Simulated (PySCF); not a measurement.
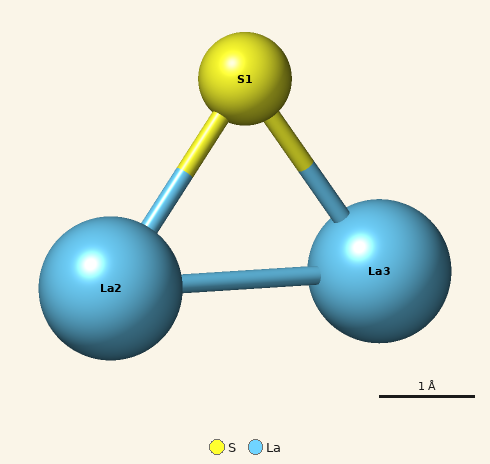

*The input geometry (ball-and-stick view, seen at a tilt; atoms are numbered from 1 in the order of the input). Sticks mark near contacts.*

Bond lengths as drawn: La–La 3.21 Å and La–S 2.67 Å.

**Frequency calculation of La2S**

- system: La2S
- method: RKS-based PBE, S def2-SVP, La def2-SVP with ECP46; non-relativistic Hamiltonian with a scalar-relativistic core potential; density fitting (PySCF 2.14.0)

Input
```python
from pyscf import gto, scf, dft
mol = gto.M(atom='''
S     -0.000000     0.000000    -1.911615
La     1.603913     0.000000     0.220259
La    -1.603913     0.000000     0.220259''',
    basis={'S': 'def2-SVP', 'La': 'def2-SVP'},
    ecp={'La': 'def2-SVP'},
    charge=0, spin=0)
mf = dft.RKS(mol, xc='PBE')
mf.grids.atom_grid = (75, 302)
mf.grids.prune = None
aux = {'S': 'def2-universal-JKFIT', 'La': 'def2-universal-JKFIT'}
mf = mf.density_fit(auxbasis=aux)
mf.conv_tol = 1e-09
mf.diis_space = 10
mf.max_cycle = 60
mf.verbose = 4
mf.kernel()
```

The script is an equivalent of the set-up of the self-consistent field. The run itself was carried out by a driver, which started from the orbitals of the step before it where there was one and computed the further properties.

Launch command:
```bash
OMP_NUM_THREADS=2 python axn.py task.json out
```

Output
```
init E= -461.103502861994
  HOMO = -0.0996613355323783  LUMO = -0.0955796050375294  gap/eV = 0.11107
cycle= 1 E= -461.103502861975  delta_E= 1.86e-11  |g|= 6.02e-06  |ddm|= 2.67e-05
  HOMO = -0.0996606490509784  LUMO = -0.0955788330592507  gap/eV = 0.11107
Extra cycle  E= -461.103502861871  delta_E= 1.04e-10  |g|= 1.61e-05  |ddm|= 5.82e-05
converged SCF energy = -461.103502861871
```

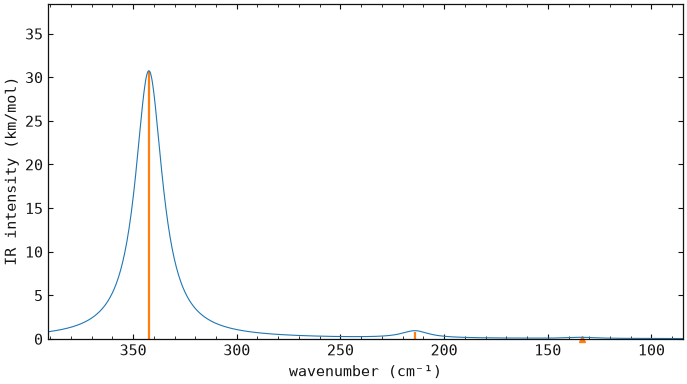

*Harmonic infrared spectrum, unscaled: sticks (degenerate modes added up, dark ones marked on the axis) with a Lorentzian envelope of 16 cm⁻¹ full width, scaled to the tallest stick.*

3 modes from 133 to 342 cm⁻¹, none imaginary. The strongest line is at 342 cm⁻¹ (31 km/mol). All modes, in cm⁻¹ (km/mol): 133 (0.1), 214 (0.8), 342 (31).

Results in brief

| quantity | value |
| --- | --- |
| outcome | converged |
| total energy | −461.103503 hartree |
| HOMO | −2.71 eV |
| LUMO | −2.60 eV |
| zero-point energy | 0.001572 hartree |
| dipole moment | 4.12 D |
| wavenumbers, lowest and highest | 133 and 342 cm⁻¹ |
| hardware | 2 threads of Intel Xeon (Granite Rapids), 32 GiB of memory available, shared host |
| wall time | 32 s (CPU time 62 s) |
| peak memory | 1 GiB |
